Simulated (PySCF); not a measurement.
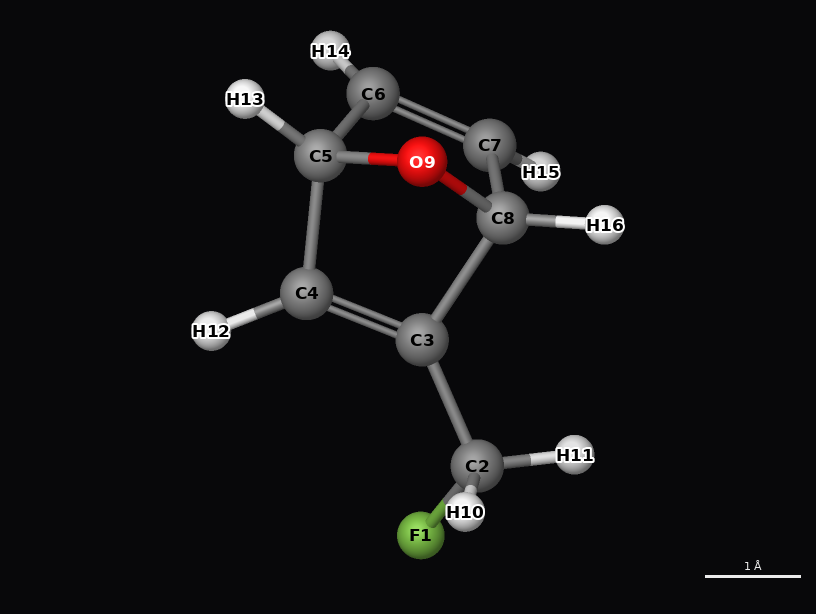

Geometry: a frame of a GFN2-xTB molecular-dynamics simulation, not a minimum.

What are the angles F1–C2–H10, C3–C8–C7, C4–C3–C8, C4–C5–O9, C4–C5–H13, C5–C6–H14, C6–C5–O9, C6–C5–H13, C6–C7–C8, C6–C7–H15, C7–C6–H14, O9–C8–H16?

```json
{"angle": "F1–C2–H10", "degrees": "109.4"}
{"angle": "C3–C8–C7", "degrees": "96.3"}
{"angle": "C4–C3–C8", "degrees": "98.9"}
{"angle": "C4–C5–O9", "degrees": "99.7"}
{"angle": "C4–C5–H13", "degrees": "123.2"}
{"angle": "C5–C6–H14", "degrees": "134.1"}
{"angle": "C6–C5–O9", "degrees": "106.4"}
{"angle": "C6–C5–H13", "degrees": "110.9"}
{"angle": "C6–C7–C8", "degrees": "105.0"}
{"angle": "C6–C7–H15", "degrees": "126.9"}
{"angle": "C7–C6–H14", "degrees": "121.2"}
{"angle": "O9–C8–H16", "degrees": "114.4"}
```

The PBE0/pcSseg-1 NMR shielding run behind this (16 atoms in its input) took 63 s on one thread (processor not recorded).
